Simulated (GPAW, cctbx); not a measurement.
# PbF₂: does the functional change the density? PBE, LDA, revPBE and r²SCAN

PbF₂ in the cubic space group Fm3̄m; a = 5.961 Å. The same cell was run with PBE, LDA, revPBE and r²SCAN in GPAW, and the bars show how far three structure factors of the conventional cell lie from those by PBE. The cell and the atoms were relaxed with PBE first. Core electrons are frozen as in free atoms, for r²SCAN as in those by PBE.

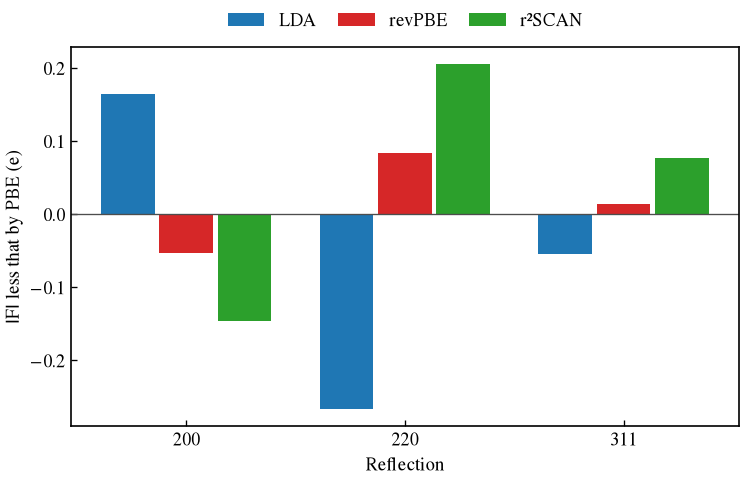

| functional | F(200) (e) | F(220) (e) | F(311) (e) |
| --- | --- | --- | --- |
| PBE | 228.568 | 315.851 | 253.606 |
| LDA | 228.732 | 315.585 | 253.551 |
| revPBE | 228.515 | 315.935 | 253.620 |
| r²SCAN | 228.422 | 316.056 | 253.683 |

The largest difference is −0.266 e, by LDA on 220. For comparison, bonding itself changes |F| of 220 by 1.599 e with PBE, so the choice of functional is a small correction to it.

Unless a measurement is named, the values are calculated.

Run times and hardware (PbF2), on shared hosts:

| program | run | level | atoms | k-mesh | cutoff | hardware | runs | wall time |
| --- | --- | --- | --- | --- | --- | --- | --- | --- |
| GPAW | SCF and density | PBE | 3 | 6×6×6 | 550 eV | 4 MPI ranks of Arm Neoverse V2 | 1 | 6.3 s |
| cctbx | structure factors | – | – | – | – | 1 thread of Arm Neoverse V2 | 3 | 0.25 to 0.3 s each |
| GPAW | SCF and density | LDA | 3 | 6×6×6 | 550 eV | 4 MPI ranks of Arm Neoverse V2 | 1 | 5.6 s |
| GPAW | SCF and density | revPBE | 3 | 6×6×6 | 550 eV | 4 MPI ranks of Arm Neoverse V2 | 1 | 5.7 s |
| GPAW | SCF and density | r2SCAN | 3 | 6×6×6 | 550 eV | 4 MPI ranks of Arm Neoverse V2 | 1 | 12 s |

Each time is that of one step. Some steps read the files of earlier runs, which need not all be listed here.
